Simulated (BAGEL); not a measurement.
# AlNH3SCl (SMILES [NH2][Al]([SH])[Cl]) at HF/3-21G (density fitting with qzvpp-jkfit)

What is the vertical singlet–triplet gap of AlNH3SCl at HF/3-21G (density fitting with qzvpp-jkfit)? 

The calculation is run with BAGEL 1.2.2.

1 further run of the same task is left out (set aside as unsound or not needed).

## (1) The system as given

The species is AlNH3SCl (7 atoms), meant as a singlet with charge 0. SMILES: `[NH2][Al]([SH])[Cl]`. The shape is that of a PBE0-D4/def2-TZVP optimisation. This is one conformer, not always the lowest.

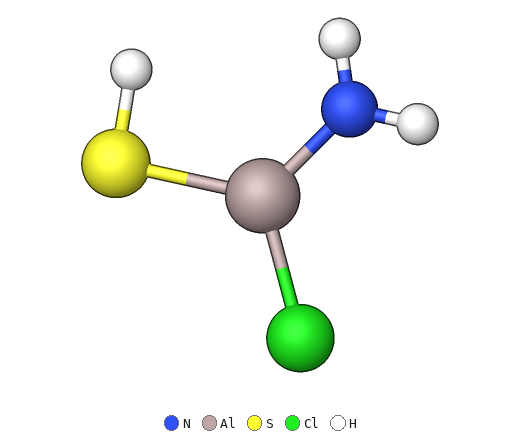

The structure, seen from a chosen angle (nitrogen blue, aluminium light grey, sulfur yellow, chlorine green, hydrogen white).

## (2) The energy at HF/3-21G (density fitting with qzvpp-jkfit)

File input.json:

```json
{ "bagel" : [

{
  "title" : "molecule",
  "basis" : "3-21g",
  "df_basis" : "qzvpp-jkfit",
  "angstrom" : true,
  "geometry" : [
    { "atom" : "N", "xyz" : [   -0.598800,    1.046400,    0.138100 ] },
    { "atom" : "Al", "xyz" : [   -0.190200,   -0.603900,   -0.292900 ] },
    { "atom" : "S", "xyz" : [    1.742400,   -1.506400,    0.120700 ] },
    { "atom" : "Cl", "xyz" : [   -1.622200,   -1.783300,   -1.255600 ] },
    { "atom" : "H", "xyz" : [    0.007900,    1.701500,    0.601700 ] },
    { "atom" : "H", "xyz" : [   -1.494400,    1.464800,   -0.053800 ] },
    { "atom" : "H", "xyz" : [    2.216500,   -0.387100,    0.696300 ] }
  ]
},
{
  "title" : "hf"
},
{
  "title" : "print",
  "file" : "orbitals.molden",
  "orbitals" : true
}

]}
```

Command:

```bash
BAGEL_NUM_THREADS=1 BAGEL input.json > input.out
```

What it wrote:

```text
* using 1 threads per process

  ===============================================================
  ===============================================================

  *** Geometry ***

  { "atom" : "N", "xyz" : [     -1.131568,      1.977409,      0.260971 ] },
  { "atom" : "Al", "xyz" : [     -0.359426,     -1.141206,     -0.553501 ] },
  { "atom" : "S", "xyz" : [      3.292659,     -2.846683,      0.228090 ] },
  { "atom" : "Cl", "xyz" : [     -3.065514,     -3.369949,     -2.372740 ] },
  { "atom" : "H", "xyz" : [      0.014929,      3.215369,      1.137048 ] },
  { "atom" : "H", "xyz" : [     -2.824007,      2.768071,     -0.101667 ] },
  { "atom" : "H", "xyz" : [      4.188578,     -0.731513,      1.315816 ] },

  Number of auxiliary basis functions:      515

  Since a DF basis is specified, we compute 2- and 3-index integrals:
    o Being stored without compression. Storage requirement is 0.012 GB

  Number of basis functions:       54
  Number of electrons      :       56

    * METHOD: MOLECULE                             0.20

  *** RHF ***

  === Nuclear Repulsion ===
   244.2037823352

      * DIIS with orbital gradients will be used.

  === RHF iteration (3-21g) ===
      0      -1149.36761062          0.02300801           0.05
      1      -1149.46924275          0.01190340           0.05
      2      -1149.49743719          0.00116932           0.05
      3      -1149.49806752          0.00027801           0.05
      4      -1149.49812017          0.00006843           0.05
      5      -1149.49812489          0.00001562           0.05
      6      -1149.49812516          0.00000261           0.05
      7      -1149.49812516          0.00000046           0.05
      8      -1149.49812516          0.00000018           0.05
      9      -1149.49812516          0.00000007           0.05
     10      -1149.49812516          0.00000002           0.05
     11      -1149.49812516          0.00000001           0.07
    * SCF iteration converged.

    * Permanent dipole moment:
           (   -0.100312,    -1.754885,    -0.660597) a.u.

    * METHOD: HF                                   0.76

    * METHOD: PRINT                                0.02

  ===============================================================
```

Wall time 1.2 s (1 thread of AMD EPYC 7B13 (Zen 3), shared host); peak memory 0.094 GiB.

## (3) The triplet, same level

Changes to input.json since step 2:

```diff
@@ -18,3 +18,4 @@
 {
-  "title" : "hf"
+  "title" : "uhf",
+  "nopen" : 2
 },
```

Command:

```bash
BAGEL_NUM_THREADS=1 BAGEL input.json > input.out
```

What it wrote:

```text
* using 1 threads per process

  ===============================================================
  ===============================================================

  *** Geometry ***

  { "atom" : "N", "xyz" : [     -1.131568,      1.977409,      0.260971 ] },
  { "atom" : "Al", "xyz" : [     -0.359426,     -1.141206,     -0.553501 ] },
  { "atom" : "S", "xyz" : [      3.292659,     -2.846683,      0.228090 ] },
  { "atom" : "Cl", "xyz" : [     -3.065514,     -3.369949,     -2.372740 ] },
  { "atom" : "H", "xyz" : [      0.014929,      3.215369,      1.137048 ] },
  { "atom" : "H", "xyz" : [     -2.824007,      2.768071,     -0.101667 ] },
  { "atom" : "H", "xyz" : [      4.188578,     -0.731513,      1.315816 ] },

  Number of auxiliary basis functions:      515

  Since a DF basis is specified, we compute 2- and 3-index integrals:
    o Being stored without compression. Storage requirement is 0.012 GB

  Number of basis functions:       54
  Number of electrons      :       56

    * METHOD: MOLECULE                             0.20

  *** Open-shell HF ***

  === Nuclear Repulsion ===
   244.2037823352

      * DIIS with orbital gradients will be used.

  === UHF iteration (3-21g) ===
      0      -1149.07555283          0.04963834           0.10
      1      -1149.16492752          0.04050292           0.10
      2      -1149.21358689          0.03227297           0.10
      3      -1149.27021259          0.00242480           0.09
      4      -1149.27381726          0.00129805           0.09
      5      -1149.27588506          0.00081445           0.11
      6      -1149.27726412          0.00037466           0.09
      7      -1149.27770241          0.00018772           0.09
      8      -1149.27793225          0.00021403           0.09
      9      -1149.27793499          0.00010235           0.10
[... 19 lines of this table left out ...]
     29      -1149.27818766          0.00000003           0.09
     30      -1149.27818766          0.00000002           0.09
     31      -1149.27818766          0.00000001           0.09
     32      -1149.27818766          0.00000001           0.10
    * SCF iteration converged.

    * S^2 (UHF) is 2.0067

    * Permanent dipole moment:
           (   -1.537147,    -1.049961,    -0.958217) a.u.

    * METHOD: UHF                                  3.24

    * METHOD: PRINT                                0.01

  ===============================================================
```

It took 3.9 s on 1 thread of AMD EPYC 7B13 (Zen 3), shared host; peak memory 0.095 GiB.

## (4) Summary of results

At HF/3-21G (density fitting with qzvpp-jkfit):

| quantity | value |
| --- | --- |
| singlet: total energy | -1149.49813 Eh |
| singlet: dipole moment | 4.77 D |
| singlet: HOMO energy | -10.77 eV |
| singlet: LUMO energy | 2.55 eV |
| singlet: HOMO–LUMO gap | 13.32 eV |
| triplet: total energy | -1149.27819 Eh |
| triplet: dipole moment | 5.32 D |
| triplet: ⟨S²⟩ | 2.007 |
| vertical energy of the triplet above the singlet | 5.985 eV |

At this shape the triplet lies 5.98 eV (577 kJ/mol) above the singlet.
